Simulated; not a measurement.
# Cl2H3NOZr: molecular dynamics

The plan is to follow the molecule's vibrations and see whether its bonds hold. The start is relaxed first. Runs: 40 steps of 2 fs at constant energy, with velocities drawn for 700 K; 250 steps of 1 fs at constant energy, with velocities drawn for 2000 K.

Method: RKS PBE0-D4/def2-SVP.

## (1) The system as given

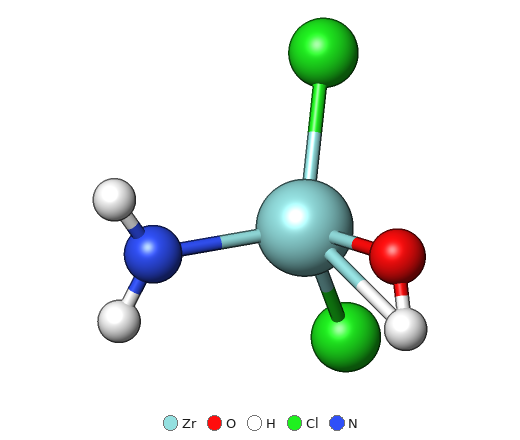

Start, viewed from a chosen angle; zirconium light teal, oxygen red, hydrogen white, chlorine green, nitrogen blue.

Coordinates:

```xyz
8

Zr    0.0000    0.0000    0.0000
O     0.0000    0.0000    2.0700
H    -0.9095   -0.2814    2.4071
Cl    2.3764    0.0000   -0.8392
N    -1.0409    1.8034   -0.7359
H    -2.0610    1.7482   -1.0186
H    -0.5204    2.7241   -0.8065
Cl   -1.1869   -2.0563   -0.8392
```

## (2) Preparing the start

The input, input.yaml:

```yaml
crystal:
  periodic: [false, false, false]
  atoms:
    - { symbol: Zr, position_ang: [0.0, 0.0, 0.0] }
    - { symbol: O, position_ang: [0.0, 0.0, 2.07] }
    - { symbol: H, position_ang: [-0.9095, -0.2814, 2.4071] }
    - { symbol: Cl, position_ang: [2.3764, 0.0, -0.8392] }
    - { symbol: "N", position_ang: [-1.0409, 1.8034, -0.7359] }
    - { symbol: H, position_ang: [-2.061, 1.7482, -1.0186] }
    - { symbol: H, position_ang: [-0.5204, 2.7241, -0.8065] }
    - { symbol: Cl, position_ang: [-1.1869, -2.0563, -0.8392] }
basis:
  gaussian: { orbitals: def2-SVP }
hamiltonian:
  xc: pbe0
  dispersion: d4
relax:
  f_tol: 0.02
  max_steps: 40
output:
  orbitals: {}
```

On the command line:

```
> dft run input.yaml --threads 4 --pin off --max-ram 5120MiB --backend cpu --events-out ev --progress --plain --runs-dir out
```

The log of the run, shortened:

```text
Warning: RAYON_NUM_THREADS=4 ignored (pool sized by the plan → 4); use --threads N
[...]
Functional definition: PBE0
[...]
1152 factors; integrals over basis functions are off by at most 2.8e-4 eV
[...]
mean field -29894.67954922 eV, -1098.6092100921 hartree, gradient 1.9e-5 eV, S^2 0.000000; 0 other end points of the search recorded, 0 dependent functions left out
[...]
reference -29894.67961590 eV, -1098.6092125426 hartree; 32, 32 occupied and 78, 78 virtual orbitals, 1152 factors
relax step   1: F+E_penalty+E_count = -29894.84972201 eV  Δ(F+E_penalty+E_count) = +0.000e0 eV  max|allowed force component| = 2.370e0 eV/Å  Δτ_max = 0.0000 Å  (31 SCF iters, accepted)
[...]
relax step   4: F+E_penalty+E_count = -29896.08637139 eV  Δ(F+E_penalty+E_count) = -1.916e-2 eV  max|allowed force component| = 1.966e0 eV/Å  Δτ_max = 0.1498 Å  (31 SCF iters, accepted)
[...]
relax step   7: F+E_penalty+E_count = -29896.22403450 eV  Δ(F+E_penalty+E_count) = -1.112e-2 eV  max|allowed force component| = 8.164e-1 eV/Å  Δτ_max = 0.1076 Å  (31 SCF iters, accepted)
[...]
relax step  10: F+E_penalty+E_count = -29896.23631670 eV  Δ(F+E_penalty+E_count) = -2.594e-4 eV  max|allowed force component| = 2.091e-2 eV/Å  Δτ_max = 0.0166 Å  (34 SCF iters, accepted)
[...]
relax step  13: F+E_penalty+E_count = -29896.23722647 eV  Δ(F+E_penalty+E_count) = -5.195e-4 eV  max|allowed force component| = 1.451e-1 eV/Å  Δτ_max = 0.0322 Å  (33 SCF iters, accepted)
[...]
relax step  14: F+E_penalty+E_count = -29896.23695751 eV  Δ(F+E_penalty+E_count) = +2.690e-4 eV  max|allowed force component| = 3.445e-1 eV/Å  Δτ_max = 0.1008 Å  (32 SCF iters, rejected (line search))
[...]
relax step  15: F+E_penalty+E_count = -29896.23869504 eV  Δ(F+E_penalty+E_count) = -1.469e-3 eV  max|allowed force component| = 9.883e-2 eV/Å  Δτ_max = 0.0482 Å  (33 SCF iters, accepted)
[...]
1152 factors; integrals over basis functions are off by at most 4.6e-4 eV
```

## (3) More of the same log: start relaxed

Output, continued, shortened:

```text
mean field -29896.05078429 eV, -1098.6596020518 hartree, gradient 1.5e-5 eV, S^2 0.000000; 0 other end points of the search recorded, 0 dependent functions left out
[...]
reference -29896.05085096 eV, -1098.6596045016 hartree; 32, 32 occupied and 78, 78 virtual orbitals, 1152 factors
relax step  16: F+E_penalty+E_count = -29896.24069539 eV  Δ(F+E_penalty+E_count) = -2.000e-3 eV  max|allowed force component| = 2.258e-1 eV/Å  Δτ_max = 0.0975 Å  (32 SCF iters, accepted)
[...]
relax step  19: F+E_penalty+E_count = -29896.25095711 eV  Δ(F+E_penalty+E_count) = -5.301e-3 eV  max|allowed force component| = 1.310e-1 eV/Å  Δτ_max = 0.0732 Å  (32 SCF iters, accepted)
[...]
relax step  22: F+E_penalty+E_count = -29896.29504762 eV  Δ(F+E_penalty+E_count) = -3.336e-2 eV  max|allowed force component| = 3.105e-1 eV/Å  Δτ_max = 0.2000 Å  (31 SCF iters, accepted)
[...]
reference -29896.13638234 eV, -1098.6627477220 hartree; 32, 32 occupied and 78, 78 virtual orbitals, 1152 factors
Total energy: -29896.32631801 eV, -1098.6697277290 hartree
Atom 0 at    -0.137904    -0.025473    -0.043196 Å, force     0.012698    -0.004403     0.015148 eV/Å
Atom 1 at    -0.241406     0.088055     1.844938 Å, force    -0.001649     0.003110     0.004017 eV/Å
Atom 2 at    -0.193261    -0.023526     2.795229 Å, force    -0.001121    -0.002367    -0.017793 eV/Å
Atom 3 at     2.099055    -0.073722    -0.824620 Å, force    -0.007158    -0.000303     0.000951 eV/Å
Atom 4 at    -1.021146     1.634640    -0.730431 Å, force    -0.002343     0.006530    -0.013577 eV/Å
Atom 5 at    -1.125970     1.864288    -1.718033 Å, force    -0.001035     0.001059     0.007889 eV/Å
Atom 6 at    -1.434436     2.381098    -0.175816 Å, force     0.000820    -0.001356     0.002068 eV/Å
Atom 7 at    -1.287232    -1.907360    -0.910371 Å, force    -0.000213    -0.002269     0.001299 eV/Å
Dipole moment:    -0.303170     0.541605     0.484466 e Å
```

Run time: 75 s. Hardware: 4 threads of Arm Neoverse V1, shared host; peak memory 0.27 GiB.

Step by step:

| step | energy from step 1 (eV) | largest force component (eV/Å) |
| --- | --- | --- |
| 1 | 0.0000 | 2.3696 |
| 2 | -1.1347 | 1.5864 |
| 3 | -1.2175 | 1.7718 |
| 4 | -1.2366 | 1.9659 |
| 5 | -1.3527 | 0.4715 |
| 6 | -1.3632 | 0.6490 |
| 7 | -1.3743 | 0.8164 |
| 8 | -1.3852 | 0.0649 |
| 9 | -1.3863 | 0.0959 |
| 10 | -1.3866 | 0.0209 |
| 11 | -1.3867 | 0.0217 |
| 12 | -1.3870 | 0.1160 |
| 13 | -1.3875 | 0.1451 |
| 14x | -1.3872 | 0.3445 |
| 15 | -1.3890 | 0.0988 |
| 16 | -1.3910 | 0.2258 |
| 17x | -1.3882 | 0.5924 |
| 18 | -1.3959 | 0.1263 |
| 19 | -1.4012 | 0.1310 |
| 20 | -1.4088 | 0.2970 |
| 21 | -1.4120 | 0.6886 |
| 22 | -1.4453 | 0.3105 |
| 23 | -1.4633 | 0.4288 |
| 24 | -1.4659 | 0.3494 |
| 25 | -1.4700 | 0.5450 |
| 26 | -1.4762 | 0.0453 |
| 27 | -1.4765 | 0.0178 |

Step 1 is the start. 2 steps were tried and not accepted (14, 17; marked x where the table lists them).

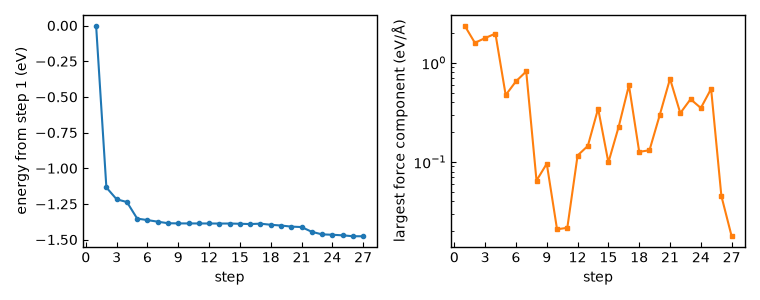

How energy and force went from step to step.

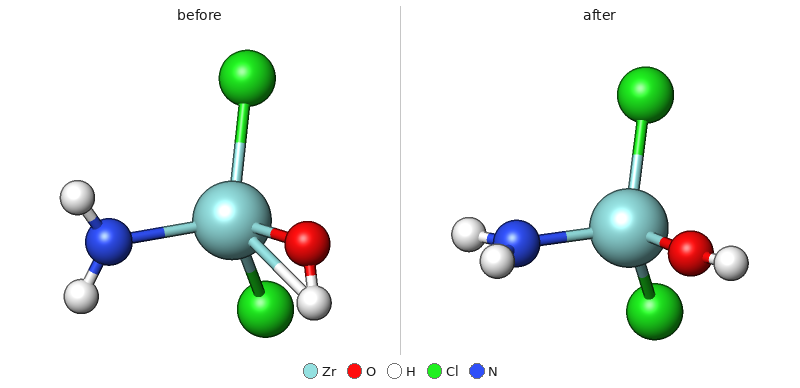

The structure before (left) and after (right), drawn at the same scale.

After: Bond lengths: Zr1–O2 1.894 Å, O2–H3 0.958 Å, Zr1–Cl4 2.370 Å, Zr1–N5 2.002 Å, N5–H6 1.019 Å, N5–H7 1.018 Å, Zr1–Cl8 2.369 Å. Angles: Zr1–O2–H3 168.2°, O2–Zr1–Cl4 112.4°, O2–Zr1–N5 105.6°, O2–Zr1–Cl8 112.7°, Cl4–Zr1–N5 108.7°, Cl4–Zr1–Cl8 108.7°, N5–Zr1–Cl8 108.6°, Zr1–N5–H6 124.4°, Zr1–N5–H7 126.9°, H6–N5–H7 108.7°.

## (4) Run 1

40 steps of 2 fs at constant energy, with velocities drawn for 700 K, from the relaxed start.

The input, input.yaml:

```yaml
crystal:
  periodic: [false, false, false]
  atoms:
    - { symbol: Zr, position_ang: [-0.137904, -0.025473, -0.043196] }
    - { symbol: O, position_ang: [-0.241406, 0.088055, 1.844938] }
    - { symbol: H, position_ang: [-0.193261, -0.023526, 2.795229] }
    - { symbol: Cl, position_ang: [2.099055, -0.073722, -0.82462] }
    - { symbol: "N", position_ang: [-1.021146, 1.63464, -0.730431] }
    - { symbol: H, position_ang: [-1.12597, 1.864288, -1.718033] }
    - { symbol: H, position_ang: [-1.434436, 2.381098, -0.175816] }
    - { symbol: Cl, position_ang: [-1.287232, -1.90736, -0.910371] }
basis:
  gaussian: { orbitals: def2-SVP }
hamiltonian:
  xc: pbe0
  dispersion: d4
md:
  timestep: 2.0
  n_steps: 40
  ensemble: nve
  temperature: 700.0
  initial_velocities: maxwell_boltzmann
  seed: 457461
```

On the command line:

```
> dft run input.yaml --threads 4 --pin off --max-ram 5120MiB --backend cpu --events-out ev --progress --plain --runs-dir out
```

The log of the run, shortened:

```text
Warning: RAYON_NUM_THREADS=4 ignored (pool sized by the plan → 4); use --threads N
[...]
[... 1 set-up line as earlier in the session ...]
[...]
1157 factors; integrals over basis functions are off by at most 3.9e-4 eV
[...]
mean field -29896.13633190 eV, -1098.6627458684 hartree, gradient 5.8e-5 eV, S^2 0.000000; 0 other end points of the search recorded, 0 dependent functions left out
[...]
reference -29896.13639910 eV, -1098.6627483377 hartree; 32, 32 occupied and 78, 78 virtual orbitals, 1157 factors
md step     0: t =     0.00 fs  T =   700.0 K  F+E_penalty+E_count = -29896.32626755 eV  E_kin = 0.542892 eV  conserved = -29895.78337556 eV  (28 SCF iters)
[...]
md step    10: t =    20.00 fs  T =   221.2 K  F+E_penalty+E_count = -29895.89588623 eV  E_kin = 0.171592 eV  conserved = -29895.72429413 eV  (33 SCF iters, 13 dispersion substeps)
[...]
md step    40: t =    80.00 fs  T =   255.5 K  F+E_penalty+E_count = -29895.97259106 eV  E_kin = 0.198175 eV  conserved = -29895.77441591 eV  (30 SCF iters, 11 dispersion substeps)
Total energy: -29895.97265758 eV, -1098.6567309480 hartree
Atom 0 at    -0.160462     0.003581    -0.114297 Å, force    -0.176798     0.036407    -0.312012 eV/Å
Atom 1 at    -0.202795     0.106772     1.787325 Å, force     0.293572    -0.756264     0.505469 eV/Å
Atom 2 at     0.109259    -0.661878     2.298390 Å, force    -0.198572     0.508267     0.146502 eV/Å
Atom 3 at     2.109217    -0.134437    -0.741655 Å, force     0.131850     0.073266    -0.111662 eV/Å
Atom 4 at    -1.111778     1.704179    -0.586654 Å, force     0.576025    -0.517559    -0.232995 eV/Å
Atom 5 at    -1.050151     2.323056    -1.373626 Å, force    -0.231206     0.222481    -0.813592 eV/Å
Atom 6 at    -1.008416     2.302564     0.212277 Å, force    -0.247769     0.616037     0.929675 eV/Å
Atom 7 at    -1.243833    -1.949991    -0.847882 Å, force    -0.147102    -0.182634    -0.111385 eV/Å
Dipole moment:    -0.044954     0.403765     0.231988 e Å
```

Run time: 99 s. Hardware: 4 threads of Arm Neoverse V1, shared host; peak memory 0.27 GiB.

## (5) The trajectory

One step in 3; energies are changes from step 0:

| time (fs) | T (K) | potential energy change (meV/atom) | total energy change (meV/atom) |
| --- | --- | --- | --- |
| 0.0 | 700 | 0.0 | 0.00 |
| 6.0 | 511 | 30.7 | 12.37 |
| 12.0 | 355 | 35.1 | 1.62 |
| 18.0 | 213 | 60.8 | 13.58 |
| 24.0 | 219 | 61.0 | 14.39 |
| 30.0 | 321 | 38.6 | 1.81 |
| 36.0 | 309 | 50.6 | 12.67 |
| 42.0 | 435 | 26.3 | 0.60 |
| 48.0 | 350 | 45.7 | 11.72 |
| 54.0 | 350 | 48.1 | 14.17 |
| 60.0 | 389 | 34.3 | 4.18 |
| 66.0 | 330 | 45.8 | 9.94 |
| 72.0 | 308 | 41.5 | 3.47 |
| 78.0 | 201 | 53.2 | 4.90 |
| 80.0 | 256 | 44.2 | 1.12 |

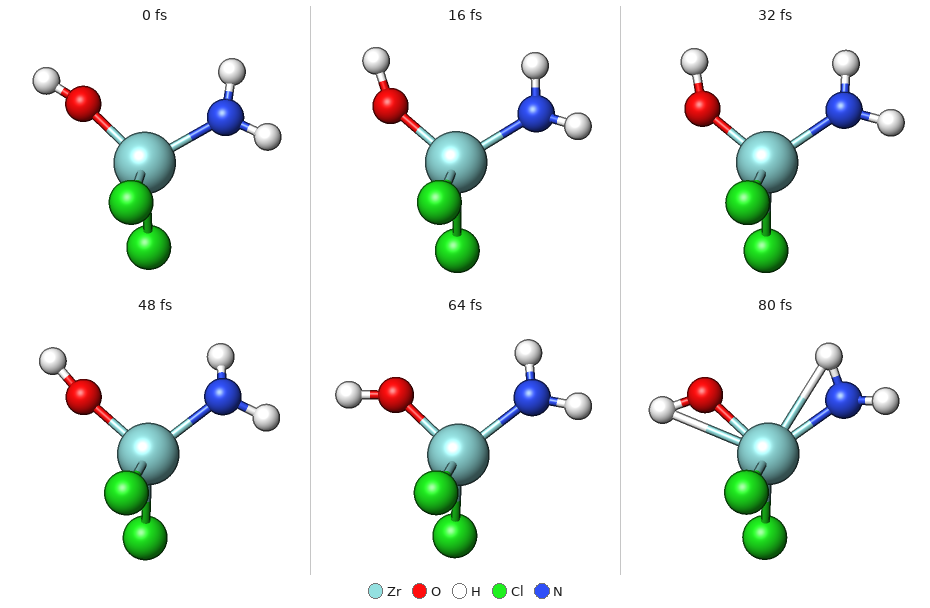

Six frames of the run, seen from a chosen angle. Sticks join atoms within a bonding distance in each frame.

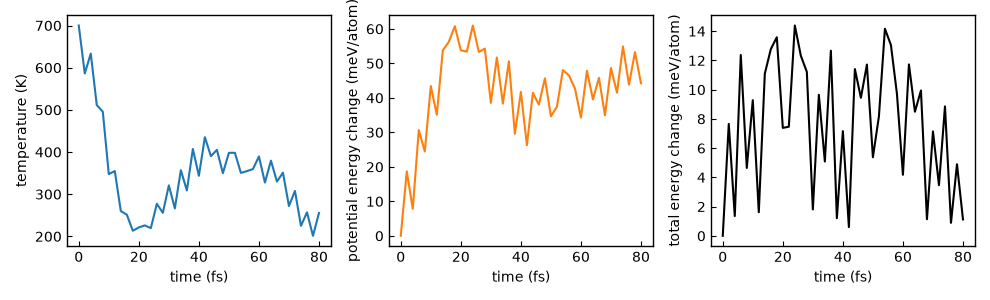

Traces against time; each panel has its own scale.

## (6) Positions and forces

Positions (Å) and forces (eV/Å):

```xyz
8
time_fs=10.0 T=348 dE=0.3475
Zr   -0.120    0.004   -0.061   -1.444   -1.036    0.999
O    -0.232    0.038    1.870   -0.037    1.322    1.700
H    -0.273    0.401    2.831    0.160   -1.195   -2.865
Cl    2.089   -0.093   -0.802    0.430    0.103   -0.186
N    -1.091    1.660   -0.698    0.712   -0.734    0.964
H    -1.008    2.023   -1.619   -0.067    0.332   -1.312
H    -1.232    2.451   -0.088   -0.297    0.309    0.382
Cl   -1.308   -1.969   -0.917    0.543    0.898    0.318
8
time_fs=20.0 T=221 dE=0.4304
Zr   -0.116    0.022   -0.070   -1.849   -1.517    0.224
O    -0.218    0.011    1.852    0.341   -1.250   -2.790
H    -0.309    0.586    2.562   -0.238    1.506    2.292
Cl    2.090   -0.109   -0.784    0.559    0.142   -0.226
N    -1.113    1.691   -0.659    0.899   -0.939    0.674
H    -1.046    2.090   -1.573   -0.133    0.342   -0.962
H    -1.219    2.446    0.000   -0.315    0.439    0.351
Cl   -1.314   -2.007   -0.915    0.736    1.277    0.437
8
time_fs=30.0 T=321 dE=0.3084
Zr   -0.130    0.025   -0.078   -1.021   -1.510   -1.105
O    -0.201    0.007    1.798    0.086   -0.396   -0.295
H    -0.317    0.635    2.486   -0.107    0.654    1.209
Cl    2.105   -0.122   -0.772    0.282    0.148   -0.149
N    -1.080    1.719   -0.612    0.085    0.271   -0.471
H    -1.251    2.097   -1.555    0.124   -0.295    0.367
H    -1.422    2.422    0.041   -0.039   -0.039    0.075
Cl   -1.301   -2.012   -0.902    0.591    1.166    0.369
8
time_fs=40.0 T=344 dE=0.3337
Zr   -0.155    0.012   -0.095    0.240   -0.835   -0.517
O    -0.187    0.027    1.776   -0.437    1.685    3.058
H    -0.281    0.529    2.663    0.338   -1.570   -2.394
Cl    2.128   -0.131   -0.764   -0.208    0.152   -0.061
N    -1.040    1.758   -0.568   -1.172    0.377   -0.915
H    -1.401    1.983   -1.529    0.577   -0.184    1.047
H    -1.619    2.310    0.086    0.485   -0.242   -0.335
Cl   -1.273   -1.986   -0.880    0.177    0.618    0.117
8
time_fs=50.0 T=398 dE=0.2772
Zr   -0.178   -0.008   -0.116    1.326    0.672    1.433
O    -0.184    0.070    1.792   -0.249   -0.186   -2.650
H    -0.156    0.150    2.715    0.110    0.074    1.887
Cl    2.145   -0.135   -0.757   -0.604    0.120   -0.020
N    -1.028    1.784   -0.540   -0.961   -0.433   -0.552
H    -1.394    1.923   -1.506    0.260    0.235    0.881
H    -1.662    2.229    0.150    0.549   -0.103   -0.674
Cl   -1.240   -1.944   -0.854   -0.432   -0.378   -0.305
8
time_fs=60.0 T=389 dE=0.2743
Zr   -0.187   -0.021   -0.124    1.705    1.847    1.393
O    -0.192    0.111    1.784   -0.410    0.340   -1.964
H    -0.003   -0.283    2.606    0.329   -0.660    1.597
Cl    2.146   -0.137   -0.752   -0.613    0.060   -0.010
N    -1.039    1.760   -0.533   -0.774    0.166   -0.198
H    -1.341    2.119   -1.438    0.205   -0.091   -0.164
H    -1.572    2.319    0.149    0.467   -0.311   -0.027
Cl   -1.219   -1.913   -0.837   -0.910   -1.351   -0.626
8
time_fs=70.0 T=272 dE=0.3891
Zr   -0.179   -0.017   -0.119    1.000    1.595   -0.120
O    -0.202    0.129    1.767    0.906   -2.463    2.287
H     0.113   -0.625    2.391   -0.887    2.144   -1.386
Cl    2.132   -0.136   -0.746   -0.306    0.044   -0.025
N    -1.084    1.730   -0.555    0.437   -0.915    0.457
H    -1.135    2.255   -1.398   -0.211    0.556   -0.925
H    -1.255    2.336    0.236   -0.166    0.273    0.225
Cl   -1.222   -1.916   -0.836   -0.774   -1.234   -0.512
8
time_fs=80.0 T=256 dE=0.3537
Zr   -0.161    0.004   -0.114   -0.177    0.036   -0.312
O    -0.203    0.107    1.787    0.294   -0.756    0.505
H     0.109   -0.662    2.298   -0.199    0.508    0.146
Cl    2.109   -0.134   -0.742    0.132    0.073   -0.112
N    -1.112    1.704   -0.587    0.576   -0.518   -0.233
H    -1.050    2.323   -1.374   -0.231    0.223   -0.814
H    -1.008    2.303    0.212   -0.248    0.616    0.930
Cl   -1.244   -1.950   -0.848   -0.147   -0.183   -0.111
```

Reading of run 1. The temperature starts at 700 K and averages 337 K in the second half, where it ranges from 201 to 435 K; a mean near half the start is what vibrations about a minimum give, since they share energy equally between motion and strain. The total energy strays from its start by at most 14.39 meV/atom, 43 % of the mean kinetic energy, which is poor: the step of 2 fs is too long for the fastest motion. The bonds all hold.

## (7) Run 2

250 steps of 1 fs at constant energy, with velocities drawn for 2000 K, from the relaxed start.

Edit input.yaml of step 4 so:

```diff
@@ -17,7 +17,7 @@
 md:
-  timestep: 2.0
-  n_steps: 40
+  timestep: 1.0
+  n_steps: 250
   ensemble: nve
-  temperature: 700.0
+  temperature: 2000.0
   initial_velocities: maxwell_boltzmann
-  seed: 457461
+  seed: 399305
```

On the command line:

```
> dft run input.yaml --threads 4 --pin off --max-ram 5120MiB --backend cpu --events-out ev --progress --plain --runs-dir out
```

The log of the run, shortened:

```text
Warning: RAYON_NUM_THREADS=4 ignored (pool sized by the plan → 4); use --threads N
[...]
[... 1 set-up line as earlier in the session ...]
[...]
1157 factors; integrals over basis functions are off by at most 3.9e-4 eV
[...]
mean field -29896.13633190 eV, -1098.6627458684 hartree, gradient 5.8e-5 eV, S^2 0.000000; 0 other end points of the search recorded, 0 dependent functions left out
[...]
reference -29896.13639910 eV, -1098.6627483377 hartree; 32, 32 occupied and 78, 78 virtual orbitals, 1157 factors
md step     0: t =     0.00 fs  T =  2000.0 K  F+E_penalty+E_count = -29896.32626755 eV  E_kin = 1.551120 eV  conserved = -29894.77514757 eV  (28 SCF iters)
[...]
md step    18: t =    18.00 fs  T =   948.3 K  F+E_penalty+E_count = -29895.49253584 eV  E_kin = 0.735441 eV  conserved = -29894.75709478 eV  (33 SCF iters, 9 dispersion substeps)
[...]
md step    36: t =    36.00 fs  T =  1113.9 K  F+E_penalty+E_count = -29895.63054143 eV  E_kin = 0.863881 eV  conserved = -29894.76666021 eV  (30 SCF iters, 9 dispersion substeps)
[...]
md step    54: t =    54.00 fs  T =   698.5 K  F+E_penalty+E_count = -29895.30613405 eV  E_kin = 0.541712 eV  conserved = -29894.76442166 eV  (33 SCF iters, 9 dispersion substeps)
[...]
md step    70: t =    70.00 fs  T =   656.1 K  F+E_penalty+E_count = -29895.26786767 eV  E_kin = 0.508861 eV  conserved = -29894.75900701 eV  (33 SCF iters, 9 dispersion substeps)
md step    71: t =    71.00 fs  T =   582.9 K  F+E_penalty+E_count = -29895.19962468 eV  E_kin = 0.452107 eV  conserved = -29894.74751803 eV  (33 SCF iters, 9 dispersion substeps)
```

## (8) More of the same log: dynamics from the start

The log, continued, shortened:

```text
md step    72: t =    72.00 fs  T =   651.4 K  F+E_penalty+E_count = -29895.25641236 eV  E_kin = 0.505169 eV  conserved = -29894.75124298 eV  (33 SCF iters, 9 dispersion substeps)
[...]
md step    94: t =    94.00 fs  T =   960.2 K  F+E_penalty+E_count = -29895.50173389 eV  E_kin = 0.744722 eV  conserved = -29894.75701210 eV  (33 SCF iters, 9 dispersion substeps)
[...]
md step   116: t =   116.00 fs  T =   907.7 K  F+E_penalty+E_count = -29895.46297140 eV  E_kin = 0.703997 eV  conserved = -29894.75897487 eV  (32 SCF iters, 9 dispersion substeps)
[...]
md step   138: t =   138.00 fs  T =  1297.0 K  F+E_penalty+E_count = -29895.76867271 eV  E_kin = 1.005910 eV  conserved = -29894.76276288 eV  (33 SCF iters, 9 dispersion substeps)
[...]
md step   160: t =   160.00 fs  T =   747.0 K  F+E_penalty+E_count = -29895.34629761 eV  E_kin = 0.579379 eV  conserved = -29894.76691835 eV  (33 SCF iters, 9 dispersion substeps)
md step   161: t =   161.00 fs  T =   819.6 K  F+E_penalty+E_count = -29895.40469195 eV  E_kin = 0.635664 eV  conserved = -29894.76902791 eV  (33 SCF iters, 9 dispersion substeps)
md step   162: t =   162.00 fs  T =   707.8 K  F+E_penalty+E_count = -29895.30178360 eV  E_kin = 0.548932 eV  conserved = -29894.75285133 eV  (33 SCF iters, 9 dispersion substeps)
```

## (9) The output, continued: dynamics from the start

Output, continued, shortened:

```text
md step   163: t =   163.00 fs  T =   677.2 K  F+E_penalty+E_count = -29895.27072990 eV  E_kin = 0.525232 eV  conserved = -29894.74549780 eV  (33 SCF iters, 9 dispersion substeps)
[...]
md step   181: t =   181.00 fs  T =   976.0 K  F+E_penalty+E_count = -29895.51236700 eV  E_kin = 0.756974 eV  conserved = -29894.75539297 eV  (33 SCF iters, 9 dispersion substeps)
[...]
md step   199: t =   199.00 fs  T =  1099.7 K  F+E_penalty+E_count = -29895.61729475 eV  E_kin = 0.852848 eV  conserved = -29894.76444704 eV  (33 SCF iters, 9 dispersion substeps)
[...]
md step   217: t =   217.00 fs  T =  1165.0 K  F+E_penalty+E_count = -29895.66012819 eV  E_kin = 0.903502 eV  conserved = -29894.75662641 eV  (33 SCF iters, 9 dispersion substeps)
[...]
Total energy: -29895.55698311 eV, -1098.6414551928 hartree
Atom 0 at    -0.102902    -0.009481    -0.133116 Å, force     0.831777    -1.186703     1.026804 eV/Å
Atom 1 at    -0.299614     0.043055     1.802650 Å, force     2.549469    -1.937457    -2.343429 eV/Å
Atom 2 at    -0.968882     0.542181     2.167881 Å, force    -2.412543     1.844665     1.610457 eV/Å
Atom 3 at     2.348514    -0.088871    -0.737669 Å, force    -1.659458     0.208857     0.237695 eV/Å
Atom 4 at    -1.239730     1.569770    -0.557415 Å, force    -1.710682    -0.140446    -1.259153 eV/Å
Atom 5 at    -2.263571     1.571966    -0.833904 Å, force     1.353916    -0.151897     0.856975 eV/Å
Atom 6 at    -0.836517     2.149803    -1.280468 Å, force     0.487231     0.722405    -0.265629 eV/Å
Atom 7 at    -1.476723    -1.888619    -0.791105 Å, force     0.560290     0.640576     0.136279 eV/Å
Dipole moment:    -0.583472     0.692007    -0.133144 e Å
```

Run time: 9.8 min. Hardware: 4 threads of Arm Neoverse V1, shared host; peak memory 0.27 GiB.

(Part 1 of 2 ends here.)
